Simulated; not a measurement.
# 1T-SrCl₂ monolayer: how its atoms lie

1T-SrCl₂ monolayer; a = 4.409 Å in the plane. The picture shows the structure after relaxing the atoms with r²SCAN with D4 dispersion.

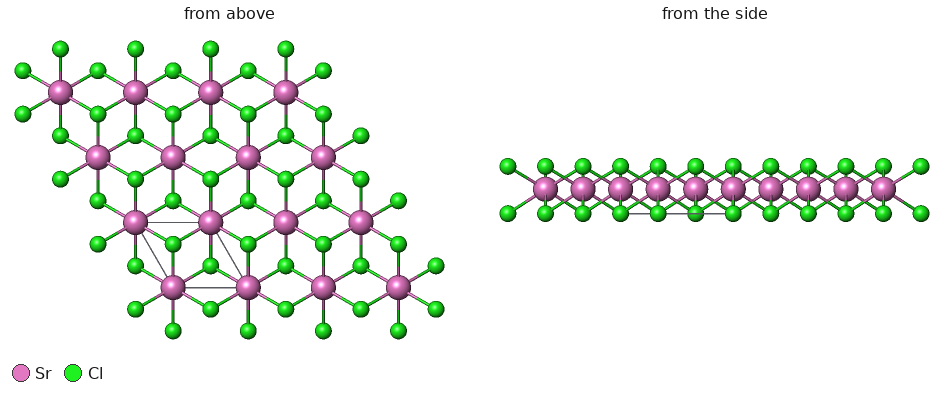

From bottom to top the planes hold Cl, Sr, Cl, and the layer measures 2.77 Å from the lowest to the highest nuclei. Around each Sr lie six Cl, at the corners of a distorted octahedron, 2.88–2.92 Å away. Seen from above, the upper and lower neighbours of Sr show at different places, turned by about 60°, which tells the octahedron from a prism.

Measured cost: 1.8 min on 4 threads of Arm Neoverse V1, shared host (relaxation of atoms, r2SCAN-D4, SrCl2, 3 atoms, charge +0.101002, k-mesh 18×18×1, cutoff 500 eV).
